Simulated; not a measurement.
**Molecular dynamics, with input and output: AlSi$_{8}$Cl$_{3}$O$_{16}$ (part 4 of 5)**

Continued. System: AlSi$_{8}$Cl$_{3}$O$_{16}$ (slab, 28 atoms in the cell). Method: DFT PBE, scalar-relativistic, plane waves, PAW, PAW set soft_1, no spin polarisation; cutoff 420 eV, 2×2×1 k-mesh, Fermi–Dirac smearing of 0.05 eV. The structure derives from an entry of the Crystallography Open Database. The input holds or restrains some coordinates. It belongs to a series of runs on one base structure; here: dynamics from the last frame of the run before.

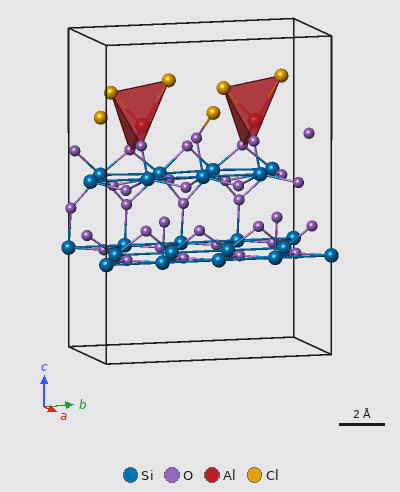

Figure 1. The geometry at step 178 of the log (polyhedral view of the 1 × 2 repeat of the cell, with the vacuum cut short, seen slightly off an axis; polyhedra are completed across the faces of the cell).

**Trajectory as extended XYZ, continued**
```
28
Lattice="5.8780 0.0000 0.0000 0.0000 5.3204 0.0000 0.0000 0.0000 15.7489" Properties=species:S:1:pos:R:3:forces:R:3 step=133 time_fs=133.0 energy=-17951.92602 temperature=1344.4
Si    0.0000    0.0000    1.0000   -0.3725   0.0853   3.0105
Si    2.9390    1.3301    1.0000    0.2748  -0.7768  -1.7972
O    -0.2633    0.0559    2.6071    2.2703  -0.0588   3.3678
O     1.1292    1.3301    1.0000   -1.2175  -0.4477  -2.5877
O     3.1081    0.0304    2.0054   -1.5184  -0.5962   0.0957
O     4.7489    1.3301    1.0000    1.0268   1.6830  -3.8228
Si    3.0103   -0.0609    4.4325    0.3041   3.0358  -2.1861
Si    0.0727    1.5370    4.0828   -0.9169  -2.5673  -0.6307
O     2.7011   -0.1474    6.0347   -0.9520  -0.0411   1.3968
O     4.0991    1.4251    4.1946   -0.0857   0.3101  -0.3176
O     0.0209    0.1075    4.9696    0.7244  -0.3122   0.6762
O     1.8949    1.3308    3.8345   -2.3095  -0.3972   0.0865
Si    0.0000    2.6602    1.0000   -0.3795  -0.1010   2.9150
Si    2.9390    3.9903    1.0000    0.4697   2.7167  -2.2831
O    -0.0392    2.7502    2.6641    0.2922  -0.6566   4.6919
O     1.1292    3.9903    1.0000   -1.2490   1.0039  -2.9137
O     2.7928    2.6978    1.9187    1.5261  -1.5072   3.1404
O     4.7489    3.9903    1.0000    0.8864  -1.0225  -3.8301
Si    2.8142    2.6787    4.2020    1.9734  -0.0527   2.0403
Si   -0.0537    4.1766    3.8376    0.9000   0.6885   0.1763
O     2.6165    2.6621    5.8899   -0.2419   0.7279  -0.7186
O     4.1142    4.0275    3.9965   -1.6510  -0.9782   0.7945
O     0.2583    2.8567    5.1228   -2.8335   0.1603  -2.2432
O     1.8262    4.1396    3.7728    0.3573  -0.7612   0.9834
Al    1.1163    3.4035    6.5032    1.9192  -0.5740   1.6748
Cl    0.1128    1.7897    8.2397    0.8487   1.3221  -0.4538
Cl    3.4645    5.6275    7.5184   -0.0523   0.0630  -1.2336
Cl    0.4700    4.5954    8.2028    0.0064  -0.9458  -0.0316
28
Lattice="5.8780 0.0000 0.0000 0.0000 5.3204 0.0000 0.0000 0.0000 15.7489" Properties=species:S:1:pos:R:3:forces:R:3 step=144 time_fs=144.0 energy=-17950.98651 temperature=982.0
Si    0.0000    0.0000    1.0000   -0.3166   0.1749   4.5611
Si    2.9390    1.3301    1.0000    0.1635  -0.4501   1.0849
O    -0.2035    0.1130    2.6492    1.4028  -0.7051   0.3551
O     1.1292    1.3301    1.0000   -1.4001  -0.0884  -2.6093
O     3.0974    0.0144    2.1492   -1.0833   0.0885  -2.5610
O     4.7489    1.3301    1.0000    1.1670   1.7089  -3.4153
Si    3.1020   -0.0480    4.4100   -2.7425   3.1376  -0.7572
Si    0.0989    1.6487    4.0598    0.3864  -3.5960   1.6168
O     2.7434   -0.1596    6.0963   -0.6888  -0.1865   0.6070
O     4.0646    1.4396    4.2622    1.7753  -0.5052  -1.3450
O     0.0068    0.2295    4.9033    0.6091  -1.8792   1.6932
O     1.8931    1.3682    3.9038   -2.1956  -0.9055  -0.3562
Si    0.0000    2.6602    1.0000   -0.1082   0.0030   4.8838
Si    2.9390    3.9903    1.0000    0.1408   0.8843   0.8606
O     0.0313    2.7836    2.8076   -0.8491  -0.0690  -1.5003
O     1.1292    3.9903    1.0000   -1.4995   0.6353  -2.7375
O     2.7762    2.6812    2.1032    2.1480  -0.3956  -1.1682
O     4.7489    3.9903    1.0000    1.2724  -1.0093  -3.1211
Si    2.9158    2.6846    4.1943   -1.2771  -0.5140   0.9296
Si   -0.0672    4.2404    3.8435    1.9884   0.2299   2.6617
O     2.6246    2.6160    5.8050   -1.4661   1.6011   3.2672
O     4.0848    3.9674    4.1247    2.1235   0.4851  -0.6584
O     0.1631    2.9289    5.1257   -0.6538   1.2915   0.8356
O     1.9102    4.0714    3.8449   -1.3701   1.6270   0.8471
Al    1.0957    3.4513    6.6986    3.0175  -4.2911  -5.5201
Cl    0.1670    1.7628    8.1852    0.8236   1.2350  -0.1642
Cl    3.5506    5.6487    7.5500   -0.2838  -0.0380  -1.3901
Cl    0.5712    4.5489    8.2138   -1.0834   1.5311   3.1002
28
Lattice="5.8780 0.0000 0.0000 0.0000 5.3204 0.0000 0.0000 0.0000 15.7489" Properties=species:S:1:pos:R:3:forces:R:3 step=156 time_fs=156.0 energy=-17952.33100 temperature=1500.4
Si    0.0000    0.0000    1.0000   -0.0678   0.2153   5.7725
Si    2.9390    1.3301    1.0000    0.1070   0.4756   1.2444
O    -0.0308    0.1270    2.7227   -0.2504  -0.4307  -1.4869
O     1.1292    1.3301    1.0000   -1.2509   0.4465  -2.6375
O     3.0009    0.0004    2.1196   -0.0645   0.1909  -1.3420
O     4.7489    1.3301    1.0000    1.4008   0.8888  -2.8011
Si    3.0872    0.0821    4.3505   -2.2107  -2.2247   0.7890
Si    0.1332    1.6210    4.1054   -1.2481  -0.3800   1.4008
O     2.7344   -0.1801    6.2060   -0.2241   0.5736  -1.2258
O     4.1331    1.4252    4.2371   -1.0829   0.0724  -0.6151
O     0.0374    0.2347    4.9809    0.0597   0.1120   2.8114
O     1.7675    1.3511    3.9567    3.9120   0.8049   0.2335
Si    0.0000    2.6602    1.0000    0.0635   0.1164   5.9483
Si    2.9390    3.9903    1.0000    0.0889  -0.6484   1.3698
O     0.0481    2.8106    2.8743   -0.5134  -0.4747  -2.1626
O     1.1292    3.9903    1.0000   -1.2512   0.0586  -2.5647
O     2.9202    2.6283    2.2271    0.6584   0.6558  -2.2272
O     4.7489    3.9903    1.0000    1.4387  -0.3692  -2.6325
Si    2.9725    2.6806    4.2438   -2.0792   1.6155   1.3893
Si    0.0049    4.3058    3.9606    1.1360  -2.2770   0.9936
O     2.5369    2.6769    5.9193    2.0590  -1.0784  -0.9335
O     4.1605    3.9629    4.2127   -1.7814   2.8718  -1.3372
O     0.0150    3.0700    5.1810    2.1063  -2.4326   1.4804
O     1.9119    4.1114    3.9868   -0.2886   1.0052  -0.0039
Al    1.2066    3.3256    6.6868   -0.7885  -0.5235  -1.8243
Cl    0.2574    1.7781    8.1207    0.8022   0.7081   0.3807
Cl    3.6345    5.6708    7.5352   -0.2333  -0.0071  -0.7494
Cl    0.6477    4.5391    8.3195   -0.4976   0.0348   0.7301
28
Lattice="5.8780 0.0000 0.0000 0.0000 5.3204 0.0000 0.0000 0.0000 15.7489" Properties=species:S:1:pos:R:3:forces:R:3 step=167 time_fs=167.0 energy=-17952.92538 temperature=1729.8
Si    0.0000    0.0000    1.0000    0.1436   0.1001   5.6861
Si    2.9390    1.3301    1.0000    0.1734   1.8433  -0.1277
O     0.1180    0.1047    2.7132   -0.9019  -0.5721   2.2110
O     1.1292    1.3301    1.0000   -1.0412   0.9086  -2.9613
O     2.9038    0.0003    1.9957    0.5618   0.0455   1.1332
O     4.7489    1.3301    1.0000    1.5392   0.0290  -2.7922
Si    2.9894    0.1347    4.3297    1.6046  -1.1593   2.5341
Si    0.1210    1.5587    4.2049   -1.6646  -0.2037  -0.9638
O     2.7061   -0.1606    6.2243   -0.0704   0.8144  -1.3902
O     4.1426    1.4155    4.1656   -0.5049   0.9104   0.2223
O     0.0772    0.2303    5.2304    0.3165   0.5431  -0.8815
O     1.8644    1.3887    4.0168   -0.3469   1.3427  -0.3551
Si    0.0000    2.6602    1.0000    0.0460   0.1272   5.9219
Si    2.9390    3.9903    1.0000    0.2643  -2.1078   0.0073
O     0.0266    2.8045    2.7952    0.4596  -1.0112   2.4504
O     1.1292    3.9903    1.0000   -0.9915  -0.3347  -2.9167
O     3.1019    2.6266    2.1850   -1.4653   1.1756  -0.9094
O     4.7489    3.9903    1.0000    1.4242   0.3950  -2.8053
Si    2.9491    2.7325    4.3403    1.6765   1.3678   0.1996
Si    0.1134    4.2893    4.1144   -1.9126   0.1449  -1.4260
O     2.6319    2.6556    5.9656    3.4237  -1.3299  -1.9209
O     4.1417    4.1432    4.2013   -0.9889  -0.1393  -0.8777
O     0.0088    3.0492    5.3212    1.0241  -2.3152  -1.5423
O     1.8767    4.2138    4.1178   -0.5847  -1.7822  -0.9801
Al    1.2621    3.1817    6.5979   -2.2810   2.0601   2.9833
Cl    0.3671    1.8169    8.0745    0.5109   0.0694   1.0723
Cl    3.7028    5.6903    7.4938   -0.3882  -0.1935  -0.6667
Cl    0.6985    4.5385    8.4504   -0.0261  -0.7279  -0.9046
28
Lattice="5.8780 0.0000 0.0000 0.0000 5.3204 0.0000 0.0000 0.0000 15.7489" Properties=species:S:1:pos:R:3:forces:R:3 step=178 time_fs=178.0 energy=-17951.76806 temperature=1284.2
Si    0.0000    0.0000    1.0000    0.3083  -0.0001   6.2243
Si    2.9390    1.3301    1.0000    0.2676   2.5878  -0.5200
O     0.2008    0.0469    2.8279   -1.4623   0.3728   0.8628
O     1.1292    1.3301    1.0000   -1.2196   0.8317  -2.7027
O     2.8460    0.0050    1.9399    0.9013   0.0674   1.5362
O     4.7489    1.3301    1.0000    1.7019  -0.6799  -2.5115
Si    2.9388    0.1506    4.4075    0.9652   2.7474   2.1462
Si    0.0433    1.4912    4.2689   -0.2056   0.1315  -2.0672
O     2.6742   -0.0862    6.1517    0.2927   0.3020   0.2040
O     4.1261    1.4615    4.1055    1.2226   0.1044   0.4544
O     0.1331    0.2536    5.4295   -0.3218  -1.0475  -2.9856
O     1.9520    1.5052    4.0490   -2.9642  -0.5974  -0.8333
Si    0.0000    2.6602    1.0000    0.0274   0.1179   6.5591
Si    2.9390    3.9903    1.0000    0.2515  -1.9127  -0.8046
O     0.0309    2.7339    2.8563    0.2687   0.0355   1.4590
O     1.1292    3.9903    1.0000   -1.1245  -0.5488  -2.7790
O     3.1844    2.6980    2.0719   -2.3676  -0.2674   0.0627
O     4.7489    3.9903    1.0000    1.8106   1.0419  -2.7804
Si    2.9839    2.8389    4.4244    2.0100  -0.3886  -2.8914
Si    0.1489    4.2684    4.2161   -3.2078   0.1912  -1.4568
O     2.9358    2.5511    5.9386   -2.4500   1.9063   4.3469
O     4.0607    4.3110    4.1259    1.6707  -3.1875  -0.1280
O     0.0726    2.8764    5.3617   -0.5863   0.8873  -2.1289
O     1.8163    4.2065    4.1867    1.3364  -1.5393  -0.6168
Al    1.2442    3.1191    6.6205    3.4727   1.1002   1.2524
Cl    0.4925    1.8558    8.0649   -0.1567  -1.1986   2.0911
Cl    3.7580    5.7028    7.4296   -0.6212  -0.6016  -0.8174
Cl    0.7477    4.5163    8.5547    0.1800  -0.4560  -1.1756
28
Lattice="5.8780 0.0000 0.0000 0.0000 5.3204 0.0000 0.0000 0.0000 15.7489" Properties=species:S:1:pos:R:3:forces:R:3 step=189 time_fs=189.0 energy=-17951.45734 temperature=1164.3
Si    0.0000    0.0000    1.0000    0.3503  -0.0588   5.8677
Si    2.9390    1.3301    1.0000    0.0468   0.9510  -0.2446
O     0.1809    0.0191    2.9953   -1.3370   1.4568  -2.2271
O     1.1292    1.3301    1.0000   -1.4014   0.5205  -2.2488
O     2.8515    0.0142    1.9857    0.8280   0.0198   0.2911
O     4.7489    1.3301    1.0000    1.6327  -0.6121  -2.0355
Si    2.9315    0.2552    4.5520   -0.4166   0.9393  -3.3981
Si   -0.0351    1.4284    4.2519    2.9438   0.5981  -1.5931
O     2.6616    0.0088    6.1072    0.2423  -0.3769   3.0997
O     4.1602    1.5142    4.0818   -1.8286  -0.8534   0.9961
O     0.1645    0.2096    5.4293   -1.1280  -1.1498  -1.9775
O     1.8757    1.5856    4.0361    1.7248  -1.8469   0.7851
Si    0.0000    2.6602    1.0000    0.1077   0.0266   6.7447
Si    2.9390    3.9903    1.0000   -0.1603   1.5447  -1.4502
O     0.0501    2.6693    3.0028   -0.5945   1.5032  -2.7051
O     1.1292    3.9903    1.0000   -1.3851  -0.3338  -2.2960
O     3.1067    2.7404    1.9694   -1.3740  -2.5606   1.5211
O     4.7489    3.9903    1.0000    1.9642   0.9812  -2.3426
Si    3.0895    2.9235    4.4287   -1.3679  -2.4006   1.7445
Si    0.0700    4.2448    4.2619    0.0204  -2.3955  -0.5926
O     3.0872    2.5784    6.1289   -2.4687   2.6081  -1.5607
O     4.0723    4.2892    4.0479    0.8384  -0.7858   1.2968
O     0.1092    2.7645    5.2858   -0.1032   2.8057   2.2800
O     1.8356    4.1025    4.2127    1.3272   1.2530   0.1114
Al    1.3531    3.1036    6.6894    1.9634   0.6617  -1.3052
Cl    0.6133    1.8571    8.1221   -0.5585  -1.7274   2.2968
Cl    3.7947    5.6964    7.3417   -0.0768  -0.6408   0.1821
Cl    0.8024    4.4793    8.6209    0.2104  -0.1273  -1.2398
28
Lattice="5.8780 0.0000 0.0000 0.0000 5.3204 0.0000 0.0000 0.0000 15.7489" Properties=species:S:1:pos:R:3:forces:R:3 step=200 time_fs=200.0 energy=-17952.34604 temperature=1506.6
Si    0.0000    0.0000    1.0000    0.2360   0.1619   5.7113
Si    2.9390    1.3301    1.0000   -0.1422  -1.6394  -0.5846
O     0.0708    0.0764    3.0166   -0.1057  -0.1509  -3.0783
O     1.1292    1.3301    1.0000   -1.6109   0.1154  -2.2822
O     2.9143    0.0216    2.0552    0.2720  -0.4384  -0.6639
O     4.7489    1.3301    1.0000    1.4930  -0.0248  -2.0032
Si    2.9066    0.3887    4.5915   -0.6569  -4.4470  -1.4865
Si   -0.0069    1.3916    4.1739    2.2751   0.8150   0.1489
O     2.6546    0.0830    6.2218   -1.5354  -0.1613  -1.6263
O     4.1034    1.5152    4.1286    0.4853  -0.1955   1.1054
O     0.1231    0.1005    5.2961   -0.4985   1.3631   0.4905
O     1.8795    1.5496    4.0708   -0.0498   0.1132   0.8196
Si    0.0000    2.6602    1.0000    0.1789   0.0046   6.0326
Si    2.9390    3.9903    1.0000   -0.1074   1.5113  -0.0102
O     0.0330    2.6982    2.9884   -0.3960   0.6213  -1.7230
O     1.1292    3.9903    1.0000   -1.5844   0.0774  -2.0281
O     2.9316    2.6423    1.9603    0.2443   1.0966   0.9358
O     4.7489    3.9903    1.0000    1.4912   0.1808  -1.8334
Si    3.1484    2.9252    4.4884   -2.0295  -0.1090   1.7166
Si   -0.0159    4.1394    4.2715    1.8754  -0.6683  -1.9970
O     3.0808    2.7740    6.2369    1.2324  -0.0229  -3.0873
O     4.1502    4.1945    4.0537   -0.1086   0.0255   1.3705
O     0.1346    2.8179    5.3348    0.0510  -0.4936   1.3206
O     1.9419    4.0766    4.2397   -0.6644   2.0205  -0.1977
Al    1.5358    3.1190    6.7200   -2.8658   0.8701   0.6346
Cl    0.7189    1.8068    8.2500    0.0345  -0.6302   0.9394
Cl    3.8354    5.6717    7.2655    2.2851   0.1410   2.6433
Cl    0.8640    4.4370    8.6461    0.2013  -0.1362  -1.2673
28
Lattice="5.8780 0.0000 0.0000 0.0000 5.3204 0.0000 0.0000 0.0000 15.7489" Properties=species:S:1:pos:R:3:forces:R:3 step=211 time_fs=211.0 energy=-17952.61072 temperature=1608.5
Si    0.0000    0.0000    1.0000    0.0112   0.3413   6.1079
Si    2.9390    1.3301    1.0000   -0.0473  -1.4559  -0.1447
O    -0.0483    0.1331    2.8322    0.9870  -0.7893  -0.6361
O     1.1292    1.3301    1.0000   -1.7452  -0.1283  -2.8140
O     2.9958    0.0031    2.0816   -0.4883  -0.0024  -0.7387
O     4.7489    1.3301    1.0000    1.1727   0.8862  -2.5258
Si    2.8683    0.3488    4.5650    1.3530  -4.4797   0.2185
Si    0.1088    1.3792    4.0965   -0.8906  -0.8115   0.4518
O     2.5667    0.1493    6.2734    0.4208   0.5061  -0.7310
O     4.0698    1.5012    4.2491    1.2411   0.0814   0.2069
O     0.0496    0.0717    5.1747    0.7968   1.2192  -0.0798
O     1.8689    1.5312    4.1528   -1.6159   1.7482  -0.3049
Si    0.0000    2.6602    1.0000    0.1519   0.0883   5.3010
Si    2.9390    3.9903    1.0000   -0.2211   0.3098   0.6914
O    -0.0076    2.7686    2.8620    0.5444  -0.9700   1.6916
O     1.1292    3.9903    1.0000   -1.6543   0.4458  -2.4184
O     2.7731    2.6015    2.0203    1.6851   2.0846  -0.0249
O     4.7489    3.9903    1.0000    1.2692  -0.3738  -2.2164
Si    3.1330    2.9161    4.6040   -0.2605   0.3601  -3.2027
Si   -0.0276    4.0116    4.2124    1.9820   2.6257  -0.4008
O     3.1388    2.9780    6.1557    0.2943  -1.2393   2.4032
O     4.2110    4.0977    4.1514   -1.5065   0.2470   0.0343
O     0.1689    2.8579    5.4735    0.7785  -0.9192  -1.1797
O     2.0069    4.1810    4.2496   -1.7220  -0.1357  -0.9866
Al    1.6083    3.1693    6.7750   -3.2780   0.4112   1.3552
Cl    0.8248    1.7339    8.4103    0.3886   0.0478  -0.0265
Cl    3.9347    5.6479    7.2599    0.2205   0.0491   0.8131
Cl    0.9320    4.3902    8.6309    0.1328  -0.1467  -0.8437
28
Lattice="5.8780 0.0000 0.0000 0.0000 5.3204 0.0000 0.0000 0.0000 15.7489" Properties=species:S:1:pos:R:3:forces:R:3 step=222 time_fs=222.0 energy=-17951.29435 temperature=1101.3
Si    0.0000    0.0000    1.0000   -0.0217   0.0417   3.8684
Si    2.9390    1.3301    1.0000   -0.1225   0.4818   0.5944
O    -0.0995    0.1351    2.6237    1.3598  -0.6424   4.7238
O     1.1292    1.3301    1.0000   -1.3086   0.3060  -2.9978
O     3.0433   -0.0122    2.0590   -0.9466   0.8794  -0.0890
O     4.7489    1.3301    1.0000    0.8717   1.7424  -3.1542
Si    2.8886    0.1615    4.5484    2.8512   3.7282   1.0262
Si    0.1859    1.3456    4.0346   -3.3475   0.4505  -0.2085
O     2.5013    0.2440    6.2642    2.1181   0.0359   0.3076
O     4.1074    1.4868    4.3814   -1.0032  -0.5006  -1.0189
O     0.0270    0.1142    5.0550    1.0292  -1.5134   0.2171
O     1.7936    1.6102    4.2171    3.4544  -1.1139  -0.6266
Si    0.0000    2.6602    1.0000    0.0437   0.1771   4.7842
Si    2.9390    3.9903    1.0000   -0.1347  -0.2382   0.2342
O    -0.0154    2.7785    2.8389    0.5029  -1.0647   1.9615
O     1.1292    3.9903    1.0000   -1.6635   0.4696  -2.8892
O     2.7316    2.6905    2.0800    2.1227  -0.6098  -0.7513
O     4.7489    3.9903    1.0000    1.2063  -0.8489  -2.7795
Si    3.0952    2.9046    4.6158   -0.6184  -2.7271  -0.3547
Si    0.0328    3.9793    4.1382    0.1562   2.3629   2.0060
O     3.2169    3.0999    6.2069   -3.0520  -1.0880   1.4540
O     4.1919    4.0350    4.2478    0.1448   2.1841  -1.4353
O     0.2500    2.8450    5.5378    0.0493   0.9763  -1.9471
O     1.9418    4.2560    4.1865   -1.9979  -3.3251  -1.4814
Al    1.5464    3.2348    6.8774    0.1740  -1.1890  -1.3153
Cl    0.9419    1.6616    8.5716    0.2176   0.3024  -0.3796
Cl    4.0448    5.6270    7.2851   -1.6957   0.1270  -0.5745
Cl    1.0031    4.3407    8.5913   -0.3897   0.5960   0.8257
```

Run time: the PBE dynamics run behind this (28 atoms in its input) took 25 min of wall time on 2 threads of Arm Neoverse V1, with a peak memory of 1 GiB. Command: `dft run input.yaml --threads 2 --pin off --max-ram 5120MiB --backend cpu --events-out ev --progress --plain --runs-dir out`. The host was shared, and the program was a development build.
